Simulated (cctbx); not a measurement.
# What bonding does to the structure factors of HCl

HCl in the cubic space group Fm3̄m; a = 4.527 Å. Static structure factors of the conventional cell, from a PBE density from GPAW (a 550 eV cutoff and 7 × 7 × 7 k-points), are set against those of free spherical atoms at the same places. The cell and the atoms were relaxed with PBE first. The right panel gives the relative changes of the structure factors for X-rays and for electrons, without the weakest reflections.

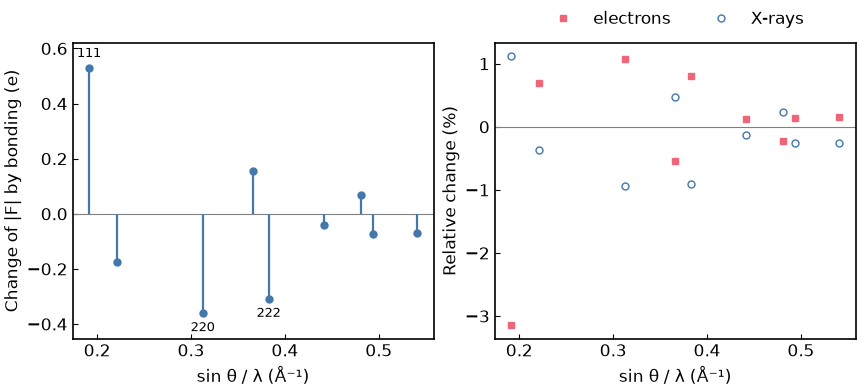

Among the reflections shown the largest change is on 111: |F| goes from 47.23 to 47.76 e, a change of +1.1 %. Electrons feel the nuclei and the electrons together, and at low angles the two nearly cancel, so the same change of density weighs more: for electrons the structure factor of 111 changes by −3.1 %, for X-rays by 1.1 %.

Whether HCl takes this structure at room conditions isn't tested here.

Unless a measurement is named, the values are calculated.

Measured cost of this study's runs, whether or not they are used above (HCl), on shared hosts:

| program | run | level | atoms | k-mesh | cutoff | hardware | wall time |
| --- | --- | --- | --- | --- | --- | --- | --- |
| GPAW | SCF and density | PBE | 2 | 7×7×7 | 550 eV | 4 MPI ranks of Arm Neoverse V1 | 3.8 s |
| cctbx | structure factors | – | – | – | – | 1 thread of Arm Neoverse V1 | 0.26 s |

Each time is that of one step. Some steps read the files of earlier runs, which need not all be listed here.
